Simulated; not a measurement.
# CdPd: one candidate structure

Aim: relax CdPd from this start, AuCd (B19) type (Pmma, No. 51), and see where it ends.

Program: an electronic-structure code. Level of theory: DFT PBE, scalar-relativistic, plane waves, PAW. These are calculated values, not measurements.

### Step 1. The starting structure

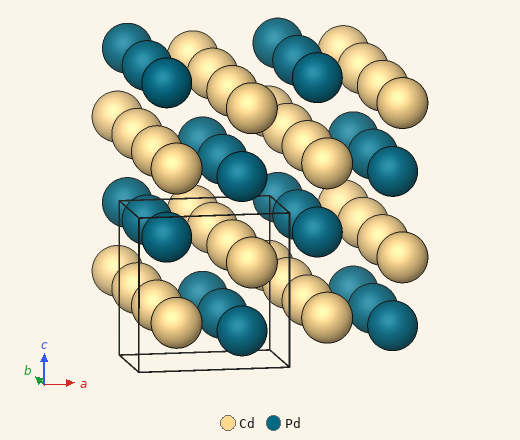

Start, viewed slightly off an axis; cadmium orange, palladium blue. 2×3×2 cells are drawn. Atoms on the faces are drawn again on the opposite ones.

Coordinates:

```
Cd Pd
1.0
     4.62276    0.00000    0.00000
     0.00000    3.05918    0.00000
     0.00000    0.00000    4.71988
Cd Pd
2 2
Direct
  0.75000 0.00000 0.68700
  0.25000 0.00000 0.31300
  0.75000 0.50000 0.18800
  0.25000 0.50000 0.81200
```

### Step 2. Quick check of gap, pressure and forces

Input file input.yaml:

```yaml
crystal:
  lattice:
    - [4.6227597571, 0.0, 0.0]
    - [0.0, 3.059179251, 0.0]
    - [0.0, 0.0, 4.7198765587]
  atoms:
    - { symbol: Cd, position: [0.75, 0.0, 0.687] }
    - { symbol: Cd, position: [0.25, 0.0, 0.313] }
    - { symbol: Pd, position: [0.75, 0.5, 0.188] }
    - { symbol: Pd, position: [0.25, 0.5, 0.812] }
basis:
  ecutwfc: 420
kpoints:
  mp_grid: { grid: [4, 6, 4] }
hamiltonian:
  xc: pbe
scf:
  occupations: { method: gaussian, width: 0.1 }
  lower_state_search: "off"
output:
  forces: true
  stress: true
  eigenvalues: true
```

Launch:

```sh
> dft run input.yaml --threads 1 --pin off --max-ram 2560MiB --backend cpu --events-out ev --progress --plain --runs-dir out
```

What it wrote (excerpt; [...] marks lines left out):

```text
[...]
SCF converged after 6 iterations
Free energy (F): -30456.093785 eV
[...]
E sigma→0 (E₀):  -30456.089118 eV
Entropy (-TS):   -0.009334 eV (-2.333 meV/atom)
Fermi energy:    18.484672 eV
[...]
--- Forces (eV/Å), atoms counted from 1 ---
  atom   1  Cd     0.00000000     0.00000000     0.50851908
  atom   2  Cd     0.00000000     0.00000000    -0.50851908
  atom   3  Pd     0.00000000     0.00000000     0.00070820
  atom   4  Pd     0.00000000     0.00000000    -0.00070820
[...]
--- Stress (GPa, compression-positive) ---
        6.631709       0.000000       0.000000
        0.000000       4.354119       0.000000
        0.000000       0.000000       6.839749
  P = ⅓ Tr σ = 5.9419 GPa (59.419 kbar)
--- Band table (eV; the first three rows and the last of 36) ---
[...]
```

Run time: 4.5 s. Hardware: 1 thread of Arm Neoverse V1, shared host; peak memory 0.37 GiB.

From the probe: pressure 5.9 GPa, largest force 0.51 eV/Å, gap on this mesh none (metal). Stress or forces are large, so a loose relaxation on a coarse mesh comes first.

### Step 3. Rough relaxation on the coarse mesh

input.yaml: that of step 2 with these lines changed.

```diff
@@ -23 +23,6 @@
   eigenvalues: true
+relax:
+  adjacent_minimum: "off"
+  f_tol: 0.04
+  max_steps: 70
+  cell: { stress_tol: 0.4 }
```

Launch:

```sh
> dft run input.yaml --threads 1 --pin off --max-ram 2560MiB --backend cpu --events-out ev --progress --plain --runs-dir out
```

What it wrote:

```text
Warning: RAYON_NUM_THREADS=1 ignored (pool sized by the plan → 1); use --threads N
Engine: dft, aarch64-unknown-linux-gnu
Pseudopotentials: kind: paw
Pseudopotential: Cd, paw, valence charge 20, recommended cutoff 420 eV (normal), Cd.paw
Pseudopotential: Pd, paw, valence charge 18, recommended cutoff 420 eV (normal), Pd.paw
Functional definition: PBE
  parameter kappa = 0.804
  parameter beta = 0.06672455060314922
  exchange = pbe_x(kappa = kappa, mu = beta*pi^2/3)
  correlation = pbe_c(beta = beta)
Crystal: 4 atoms, lattice volume = 66.748 Å³
Basis set: ecut = 420 eV, 1287 PW (Γ), exchange–correlation on 64×48×64 points (8 copies of the dense FFT grid, shifted against one another)
Bands: 46, of which v1, the nominal top of the filled ones, is band 38 counted from 1 (37 counted from 0)
Symmetry: 8 space group operations
Space group: Pmma (ITA 51), of the structure as read, at distance tolerance 4.1e-5 Å
k-points: 36 of 96
Non-local potential: Cd, projectors of the file, l = 0: 3, l = 1: 2, l = 2: 2, l = 3: 1
Non-local potential: Pd, projectors of the file, l = 0: 2, l = 1: 2, l = 2: 2, l = 3: 1
PAW form: soft (Blöchl's): semilocal exchange-correlation on the pseudo side does not see the compensation charge
PAW one-centre angular grid: Cd, 590 points (default); XC on 64 Gauss nodes
PAW one-centre angular grid: Pd, 590 points (default); XC on 64 Gauss nodes
Initial density: superposition of atomic densities (neutral atoms: chi_scale 0, normalization atom), corrected by the library's trained network
Initial wavefunctions: pseudopotential atomic-orbital guess
Functional: x = pbe(κ = 0.804, μ = 0.2195149727645171), c = pbe(β = 0.06672455060314922)
SCF iter   1: F=—  HF=-30456.092535 eV  |F-HF|=—  |Δ(HF+E_count)|=         —  Δρ=2.58e-3  dr2=2.39e-3  ethr=1.77e-3  ⟨swp⟩=5.9  Hψ=5944  notcnv=0  defer=19
preconditioner: auto → Kerker (q_TF=auto, 2.788 Å⁻¹)  [metal: Δε(μ)=0.014 eV  Ē_g=11.861 eV  σ=0.100 eV  W_gap=0.08  n_scr=22 (ndim 8)  ℏωp=30.1 eV  f_vac=0.000  D(μ)=1.87/eV (n_scr^D=10)]
SCF iter   2: F=—  HF=-30456.093643 eV  |F-HF|=—  |Δ(HF+E_count)|=   1.11e-3  Δρ=1.37e-3  dr2=6.23e-4  ethr=3.15e-6  ⟨swp⟩=2.2  Hψ=2570  notcnv=0  defer=28
SCF iter   3: F=—  HF=-30456.093803 eV  |F-HF|=—  |Δ(HF+E_count)|=   1.59e-4  Δρ=2.12e-4  dr2=2.00e-5  ethr=8.19e-7  ⟨swp⟩=2.0  Hψ=1946  notcnv=0  defer=28
SCF iter   4: F=—  HF=-30456.093785 eV  |F-HF|=—  |Δ(HF+E_count)|=   1.75e-5  Δρ=5.38e-5  dr2=1.64e-6  ethr=2.63e-8  ⟨swp⟩=2.0  Hψ=2259  notcnv=0  defer=28
SCF iter   5: F=—  HF=-30456.093785 eV  |F-HF|=—  |Δ(HF+E_count)|=   6.06e-8  Δρ=1.69e-5  dr2=1.55e-7  ethr=2.16e-9  ⟨swp⟩=2.1  Hψ=2594  notcnv=0  defer=28
SCF iter   6: F=-30456.093785 eV  HF=-30456.093785 eV  |F-HF|=5.22e-9  |Δ(HF+E_count)|=   2.29e-8  Δρ=5.39e-6  dr2=1.84e-8  ethr=1.32e-10  ⟨swp⟩=7.9  Hψ=5943  notcnv=0
SCF 1 converged in 6 iterations: F = -30456.093785 eV  dr2 = 1.84e-8
relax step   1: F+E_penalty+E_count = -30456.09378508 eV  Δ(F+E_penalty+E_count) = +0.000e0 eV  max|allowed force component| = 5.085e-1 eV/Å  Δτ_max = 0.0000 Å  P = +5.942 GPa  Ω = 66.748 Å³  (6 SCF iters, dr2 threshold 1.00e-7 eV, accepted)
Crystal: 4 atoms, lattice volume = 73.597 Å³
Basis set: ecut = 420 eV, 1439 PW (Γ), exchange–correlation on 64×48×64 points (8 copies of the dense FFT grid, shifted against one another)
Initial density: handed on by an earlier stage of this run
Initial wavefunctions: those handed on with the density
iter 1 solved again at ethr=8.80e-4 eV; its pass at ethr=3.10e-3 eV (dr2=6.69e-1 eV) is discarded
SCF iter   1: F=—  HF=-30456.306254 eV  |F-HF|=—  |Δ(HF+E_count)|=         —  Δρ=2.21e-2  dr2=6.79e-1  ethr=8.80e-4  ⟨swp⟩=1.4  Hψ=7520  notcnv=0
preconditioner: auto → Kerker (q_TF=auto, 2.743 Å⁻¹)  [metal: Δε(μ)=0.021 eV  Ē_g=11.189 eV  σ=0.100 eV  W_gap=0.12  n_scr=30 (ndim 8)  ℏωp=28.7 eV  f_vac=0.000  D(μ)=1.70/eV (n_scr^D=10)]
SCF iter   2: F=—  HF=-30456.204580 eV  |F-HF|=—  |Δ(HF+E_count)|=   1.02e-1  Δρ=1.21e-2  dr2=2.37e-1  ethr=8.80e-4  ⟨swp⟩=2.0  Hψ=1932  notcnv=0
SCF iter   3: F=—  HF=-30456.153536 eV  |F-HF|=—  |Δ(HF+E_count)|=   5.10e-2  Δρ=2.28e-3  dr2=6.64e-3  ethr=3.12e-4  ⟨swp⟩=2.0  Hψ=2318  notcnv=0
SCF iter   4: F=—  HF=-30456.152826 eV  |F-HF|=—  |Δ(HF+E_count)|=   7.11e-4  Δρ=7.81e-4  dr2=6.96e-4  ethr=8.74e-6  ⟨swp⟩=1.3  Hψ=1961  notcnv=0
SCF iter   5: F=—  HF=-30456.152706 eV  |F-HF|=—  |Δ(HF+E_count)|=   1.20e-4  Δρ=3.09e-4  dr2=1.09e-4  ethr=9.16e-7  ⟨swp⟩=2.6  Hψ=2540  notcnv=0
SCF iter   6: F=—  HF=-30456.152748 eV  |F-HF|=—  |Δ(HF+E_count)|=   4.20e-5  Δρ=8.88e-5  dr2=5.33e-6  ethr=1.44e-7  ⟨swp⟩=2.0  Hψ=1978  notcnv=0
SCF iter   7: F=—  HF=-30456.152748 eV  |F-HF|=—  |Δ(HF+E_count)|=   3.10e-7  Δρ=2.47e-5  dr2=4.75e-7  ethr=7.01e-9  ⟨swp⟩=2.4  Hψ=2479  notcnv=0
SCF iter   8: F=-30456.152748 eV  HF=-30456.152748 eV  |F-HF|=1.31e-8  |Δ(HF+E_count)|=   2.16e-8  Δρ=7.04e-6  dr2=3.53e-8  ethr=5.26e-10  ⟨swp⟩=7.6  Hψ=5799  notcnv=0
SCF 2 converged in 8 iterations: F = -30456.152748 eV  dr2 = 3.53e-8
relax step   2: F+E_penalty+E_count = -30456.15274780 eV  Δ(F+E_penalty+E_count) = -5.896e-2 eV  max|allowed force component| = 1.324e-1 eV/Å  Δτ_max = 0.1362 Å  P = -4.907 GPa  Ω = 73.597 Å³  energy of the carried Pulay correction = -3.025e-3 eV  (8 SCF iters, dr2 threshold 4.00e-7 eV, accepted)
Crystal: 4 atoms, lattice volume = 70.613 Å³
Basis set: ecut = 420 eV, 1397 PW (Γ), exchange–correlation on 64×48×64 points (8 copies of the dense FFT grid, shifted against one another)
iter 1 solved again at ethr=7.35e-5 eV; its pass at ethr=3.10e-3 eV (dr2=5.58e-2 eV) is discarded
SCF iter   1: F=—  HF=-30456.225119 eV  |F-HF|=—  |Δ(HF+E_count)|=         —  Δρ=7.10e-3  dr2=5.63e-2  ethr=7.35e-5  ⟨swp⟩=1.7  Hψ=7100  notcnv=0
preconditioner: auto → Kerker (q_TF=auto, 2.762 Å⁻¹)  [metal: Δε(μ)=0.082 eV  Ē_g=11.440 eV  σ=0.100 eV  W_gap=0.44  n_scr=30 (ndim 8)  ℏωp=29.3 eV  f_vac=0.000  D(μ)=1.41/eV (n_scr^D=8)]
SCF iter   2: F=—  HF=-30456.216975 eV  |F-HF|=—  |Δ(HF+E_count)|=   8.14e-3  Δρ=3.41e-3  dr2=1.46e-2  ethr=7.35e-5  ⟨swp⟩=1.0  Hψ=1657  notcnv=0
SCF iter   3: F=—  HF=-30456.214062 eV  |F-HF|=—  |Δ(HF+E_count)|=   2.91e-3  Δρ=7.83e-4  dr2=7.98e-4  ethr=1.92e-5  ⟨swp⟩=1.7  Hψ=1744  notcnv=0
SCF iter   4: F=—  HF=-30456.213919 eV  |F-HF|=—  |Δ(HF+E_count)|=   1.43e-4  Δρ=1.87e-4  dr2=2.87e-5  ethr=1.05e-6  ⟨swp⟩=2.0  Hψ=2026  notcnv=0
SCF iter   5: F=—  HF=-30456.213921 eV  |F-HF|=—  |Δ(HF+E_count)|=   2.10e-6  Δρ=4.88e-5  dr2=2.12e-6  ethr=3.78e-8  ⟨swp⟩=2.6  Hψ=2749  notcnv=0
SCF iter   6: F=-30456.213921 eV  HF=-30456.213921 eV  |F-HF|=1.14e-7  |Δ(HF+E_count)|=   2.17e-7  Δρ=1.86e-5  dr2=2.07e-7  ethr=5.26e-10  ⟨swp⟩=5.7  Hψ=6521  notcnv=0
SCF 3 converged in 6 iterations: F = -30456.213921 eV  dr2 = 2.07e-7
relax step   3: F+E_penalty+E_count = -30456.21392097 eV  Δ(F+E_penalty+E_count) = -6.117e-2 eV  max|allowed force component| = 6.609e-2 eV/Å  Δτ_max = 0.0115 Å  P = -1.084 GPa  Ω = 70.613 Å³  energy of the carried Pulay correction = -1.744e-3 eV  (6 SCF iters, dr2 threshold 4.00e-7 eV, accepted)
[... from here on, the SCF cycles and remarks between the steps are left out ...]
relax step   4: F+E_penalty+E_count = -30456.21939865 eV  Δ(F+E_penalty+E_count) = -5.478e-3 eV  max|allowed force component| = 2.917e-2 eV/Å  Δτ_max = 0.0209 Å  P = +0.166 GPa  Ω = 69.815 Å³  energy of the carried Pulay correction = -1.392e-3 eV  (6 SCF iters, dr2 threshold 4.00e-7 eV, accepted)
relax step   5: F+E_penalty+E_count = -30456.22167556 eV  Δ(F+E_penalty+E_count) = -2.277e-3 eV  max|allowed force component| = 2.123e-2 eV/Å  Δτ_max = 0.0231 Å  P = +0.196 GPa  Ω = 69.821 Å³  energy of the carried Pulay correction = -1.395e-3 eV  (8 SCF iters, accepted)
relax step   6: F+E_penalty+E_count = -30456.22683571 eV  Δ(F+E_penalty+E_count) = -5.160e-3 eV  max|allowed force component| = 2.525e-2 eV/Å  Δτ_max = 0.0419 Å  P = +0.024 GPa  Ω = 69.964 Å³  energy of the carried Pulay correction = -1.458e-3 eV  (8 SCF iters, accepted)
relax step   7: F+E_penalty+E_count = -30456.25589255 eV  Δ(F+E_penalty+E_count) = -2.906e-2 eV  max|allowed force component| = 5.010e-2 eV/Å  Δτ_max = 0.0800 Å  P = -0.010 GPa  Ω = 69.927 Å³  energy of the carried Pulay correction = -1.442e-3 eV  (7 SCF iters, dr2 threshold 4.00e-7 eV, accepted)
relax step   8: F+E_penalty+E_count = -30456.25829033 eV  Δ(F+E_penalty+E_count) = -2.398e-3 eV  max|allowed force component| = 8.555e-2 eV/Å  Δτ_max = 0.1079 Å  P = +0.330 GPa  Ω = 69.588 Å³  energy of the carried Pulay correction = -1.291e-3 eV  (8 SCF iters, dr2 threshold 4.00e-7 eV, accepted)
relax step   9: F+E_penalty+E_count = -30456.26639248 eV  Δ(F+E_penalty+E_count) = -8.102e-3 eV  max|allowed force component| = 5.470e-2 eV/Å  Δτ_max = 0.0895 Å  P = +0.206 GPa  Ω = 69.672 Å³  energy of the carried Pulay correction = -1.329e-3 eV  (7 SCF iters, dr2 threshold 4.00e-7 eV, accepted)
relax step  10: F+E_penalty+E_count = -30456.26749786 eV  Δ(F+E_penalty+E_count) = -1.105e-3 eV  max|allowed force component| = 5.976e-3 eV/Å  Δτ_max = 0.0201 Å  P = -0.090 GPa  Ω = 69.832 Å³  energy of the carried Pulay correction = -1.400e-3 eV  (6 SCF iters, dr2 threshold 1.87e-7 eV, accepted)
Initial wavefunctions: pseudopotential atomic-orbital guess (no wavefunctions were taken with the density)
iter 1 solved again at ethr=8.04e-9 eV; its pass at ethr=3.10e-3 eV (dr2=6.11e-6 eV) is discarded
SCF iter   1: F=—  HF=-30456.269435 eV  |F-HF|=—  |Δ(HF+E_count)|=         —  Δρ=3.13e-4  dr2=4.84e-6  ethr=8.04e-9  ⟨swp⟩=3.6  Hψ=10061  notcnv=0
preconditioner: auto → Kerker (q_TF=auto, 2.767 Å⁻¹)  [metal: Δε(μ)=0.006 eV  Ē_g=11.457 eV  σ=0.100 eV  W_gap=0.04  n_scr=30 (ndim 8)  ℏωp=29.5 eV  f_vac=0.000  D(μ)=2.04/eV (n_scr^D=10)]
SCF iter   2: F=—  HF=-30456.269614 eV  |F-HF|=—  |Δ(HF+E_count)|=   1.79e-4  Δρ=1.61e-4  dr2=1.30e-6  ethr=6.36e-9  ⟨swp⟩=2.4  Hψ=2329  notcnv=0
SCF iter   3: F=—  HF=-30456.269652 eV  |F-HF|=—  |Δ(HF+E_count)|=   3.77e-5  Δρ=1.66e-5  dr2=3.63e-8  ethr=1.71e-9  ⟨swp⟩=2.2  Hψ=2452  notcnv=0
SCF iter   4: F=—  HF=-30456.269652 eV  |F-HF|=—  |Δ(HF+E_count)|=   2.39e-7  Δρ=2.33e-6  dr2=3.15e-9  ethr=4.78e-11  ⟨swp⟩=2.4  Hψ=2657  notcnv=0
iter 5 did not close the SCF: its close was put off for the readings that it lacked (scf_convergence_deferred on its scf_iter line)
SCF iter   5: F=-30456.269652 eV  HF=-30456.269652 eV  |F-HF|=1.67e-10  |Δ(HF+E_count)|=   3.82e-9  Δρ=5.54e-7  dr2=3.53e-10  ethr=4.15e-12  ⟨swp⟩=2.2  Hψ=2245  notcnv=0
SCF iter   6: F=-30456.269652 eV  HF=-30456.269652 eV  |F-HF|=2.18e-11  |Δ(HF+E_count)|=  8.00e-11  Δρ=2.22e-7  dr2=3.44e-11  ethr=1.00e-12  ⟨swp⟩=2.1  Hψ=5063  notcnv=0
SCF 11 converged in 6 iterations: F = -30456.269652 eV  dr2 = 3.44e-11
relax step  11: F+E_penalty+E_count = -30456.26965204 eV  Δ(F+E_penalty+E_count) = -2.154e-3 eV  max|allowed force component| = 6.133e-3 eV/Å  Δτ_max = 0.0000 Å  P = -0.026 GPa  Ω = 69.832 Å³  stress off target by 1.16e-1 GPa  SCF on the basis re-selected at this cell (its energy is not comparable with the rows above)  (6 SCF iters)
basis re-selected at this cell: Δ(F+E_penalty+E_count) = -2.154e-3 eV, ΔP = +0.064 GPa vs the last step (what re-selecting the basis moved, of the pressure what is left beyond the Pulay correction that the steps carried, after the strain that the cell walked since its last selection, with what the two solves' SCF thresholds leave and, on support functions, any second-order correction that the steps lacked; it is no measure of the basis error at this ecutwfc). This SCF's stress stands 1.16e-1 GPa from its target on what of the cell is left free (relax.cell.stress_tol is 4.00e-1 GPa) and its largest allowed force component is 6.13e-3 eV/Å (relax.f_tol is 4.00e-2 eV/Å): within both
SCF converged after 6 iterations
Free energy (F): -30456.269652 eV
Harris-Foulkes:  -30456.269652 eV  (|F-HF|=2.18e-11)
Internal energy: -30456.259457 eV  (E = F + TS)
E sigma→0 (E₀):  -30456.264555 eV
Entropy (-TS):   -0.010195 eV (-2.549 meV/atom)
Fermi energy:    17.324242 eV
--- Per-component energies (eV) ---
  E_band       = -1024.966795
  E_kinetic    = 2039.984067
  E_local      = -9129.908048  (includes V_loc(G=0)·N_el)
  E_nonlocal   = 500.732459
  E_hartree    = 4085.336878
  E_xc         = -692.346618
  E_vxc        = -868.607944  (∫ρ·V_xc dr)
  E_paw        = -15666.388819  (= ΣΔE_a)
  E_vpaw       = -1737.841122  (= ΣTr[D̂ρ^β])
  E_aug_tail   = 0.000463  (compensation charges beyond the density's cutoff)
  E_ewald      = -11593.669839
  E_smearing   = -0.010195  (= −TS)
  E_closure    = 0.000000  (closes the sum)
  Σ components = -30456.269652   (vs F -30456.269652, Δ=0.00e0)
--- Forces (eV/Å), atoms counted from 1 ---
  atom   1  Cd     0.00000000     0.00000000    -0.00029393
  atom   2  Cd     0.00000000     0.00000000     0.00029393
  atom   3  Pd     0.00000000     0.00000000     0.00613304
  atom   4  Pd     0.00000000     0.00000000    -0.00613304
  max |Σ_I F_I| component: 0.00e0 eV/Å
--- Stress (GPa, compression-positive) ---
       -0.096636       0.000000       0.000000
        0.000000       0.116203       0.000000
        0.000000       0.000000      -0.098774
  P = ⅓ Tr σ = -0.0264 GPa (-0.264 kbar)
--- Band table (eV; the first three rows and the last of 36) ---
  k-point 0: bands = ["-85.0801", "-85.0790", "-66.7649", "-66.7613", "-46.1401", "-46.1401", "-46.1295", "-46.1286", "-46.1286", "-46.1275", "-32.5372", "-32.5372", "-32.5060", "-32.5047", "-32.5047", "-32.5006", "8.2825", "8.3142", "8.3550", "8.6631", "8.7501", "8.7502", "9.0933", "9.1167", "9.1167", "9.1757", "9.5723", "13.0451", "14.2613", "14.3634", "14.8113", "15.4233", "15.4233", "15.6799", "15.6800", "15.7249", "16.1572", "16.8617", "16.8617", "21.0480", "21.4591", "22.8512", "23.8521", "23.8522", "28.8090", "29.2322"]
  k-point 1: bands = ["-85.0799", "-85.0791", "-66.7643", "-66.7618", "-46.1384", "-46.1383", "-46.1303", "-46.1302", "-46.1292", "-46.1278", "-32.5329", "-32.5324", "-32.5099", "-32.5094", "-32.5053", "-32.5015", "8.4414", "8.4489", "8.4699", "8.6700", "8.8049", "8.8652", "9.0643", "9.0731", "9.1327", "9.3530", "9.6492", "12.8311", "14.3592", "14.3594", "14.4214", "15.2198", "15.3282", "15.3481", "15.3870", "15.4179", "15.4509", "15.6314", "18.2624", "21.3093", "22.6516", "22.7784", "23.8550", "24.1436", "28.5717", "29.0424"]
  k-point 2: bands = ["-85.0795", "-85.0795", "-66.7631", "-66.7630", "-46.1345", "-46.1343", "-46.1342", "-46.1341", "-46.1285", "-46.1285", "-32.5222", "-32.5215", "-32.5215", "-32.5205", "-32.5036", "-32.5034", "8.6061", "8.6096", "8.7859", "8.7928", "8.8756", "8.8853", "8.9342", "8.9374", "9.0664", "9.0679", "11.1974", "11.2015", "14.3447", "14.3455", "14.6815", "14.6907", "14.8583", "14.8776", "15.0322", "15.0339", "15.5260", "15.5354", "20.4075", "20.4191", "21.7054", "21.7266", "26.1456", "26.1462", "28.6113", "28.6114"]
  k-point 35: bands = ["-85.0792", "-85.0792", "-66.7620", "-66.7620", "-46.1405", "-46.1405", "-46.1361", "-46.1361", "-46.1271", "-46.1271", "-32.5383", "-32.5383", "-32.5259", "-32.5259", "-32.5004", "-32.5004", "8.3135", "8.3135", "8.5806", "8.5806", "8.8239", "8.8239", "8.8545", "8.8545", "9.5174", "9.5174", "12.9161", "12.9161", "14.6138", "14.6138", "15.4556", "15.4556", "15.5130", "15.5130", "16.0559", "16.0559", "16.6166", "16.6166", "16.7146", "16.7146", "20.7643", "20.7643", "21.1033", "21.1033", "29.9982", "29.9982"]
--- Relaxed structure (10 steps of the walk, 10 accepted, 1 SCFs on fresh bases) ---
  F+E_penalty+E_count = -30456.26965204 eV   max|allowed force component| = 6.133e-3 eV/Å   (the final SCF, on the basis selected at the relaxed cell)
  cell:  # Å, volume = 69.8318 Å³
    - [4.567787486173626, 0.0, 0.0]
    - [0.0, 3.3468104286259943, 0.0]
    - [0.0, 0.0, 4.5678985827100425]
  atoms:
    - { symbol: Cd, position: [0.75, -4.721682973687333e-35, 0.7491787227885804] }
    - { symbol: Cd, position: [0.25, -4.721682973687333e-35, 0.2508212772114196] }
    - { symbol: Pd, position: [0.75, 0.5, 0.24894782645515157] }
    - { symbol: Pd, position: [0.25, 0.5, 0.7510521735448484] }
```

It took 64 s on 1 thread of Arm Neoverse V1, shared host; peak memory 0.39 GiB.

Step by step:

| step | energy from step 1 (eV/cell) | largest force component (eV/Å) | pressure (GPa) | volume (Å³) |
| --- | --- | --- | --- | --- |
| 1 | 0.0000 | 0.5085 | 5.94 | 66.75 |
| 2 | -0.0590 | 0.1324 | -4.91 | 73.60 |
| 3 | -0.1201 | 0.0661 | -1.08 | 70.61 |
| 4 | -0.1256 | 0.0292 | 0.17 | 69.81 |
| 5 | -0.1279 | 0.0212 | 0.20 | 69.82 |
| 6 | -0.1331 | 0.0253 | 0.02 | 69.96 |
| 7 | -0.1621 | 0.0501 | -0.01 | 69.93 |
| 8 | -0.1645 | 0.0856 | 0.33 | 69.59 |
| 9 | -0.1726 | 0.0547 | 0.21 | 69.67 |
| 10 | -0.1737 | 0.0060 | -0.09 | 69.83 |
| 11 | -0.1759 | 0.0061 | -0.03 | 69.83 |

Step 1 is the start. Step 11 repeats the geometry before it on a plane-wave basis chosen anew for that cell, so its energy need not be comparable with the rows above.

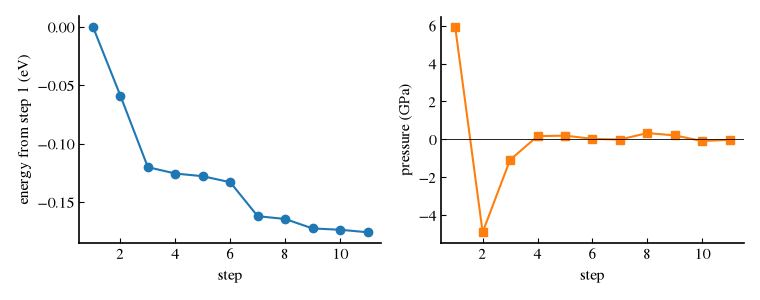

Energy and pressure along the relaxation.

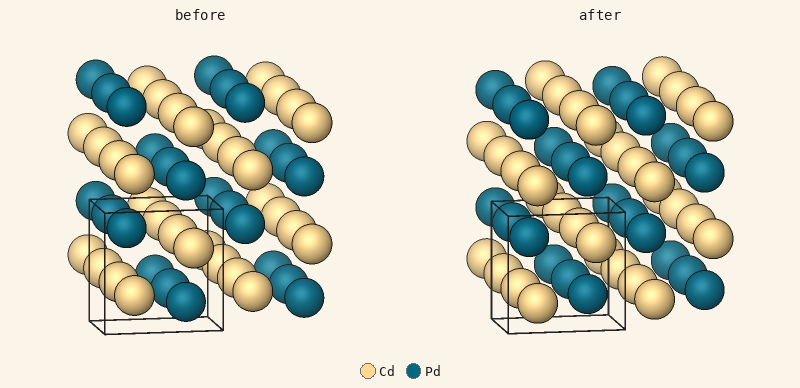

The structure before (left) and after (right) the relaxation, drawn at the same scale.

|  | before | after | change |
| --- | --- | --- | --- |
| a (Å) | 4.623 | 4.568 | -1.2 % |
| b (Å) | 3.059 | 3.347 | +9.4 % |
| c (Å) | 4.720 | 4.568 | -3.2 % |
| volume (Å³/atom) | 16.69 | 17.46 | +4.6 % |
| shortest distance (Å) | 2.808 | 2.831 | +0.8 % |
| space group (0.01 Å) | Pmma | Pmma | same |

Forces and stress were held to the start's 8 operations: a distortion of lower symmetry was not tested.

[end of part 1 of 2]
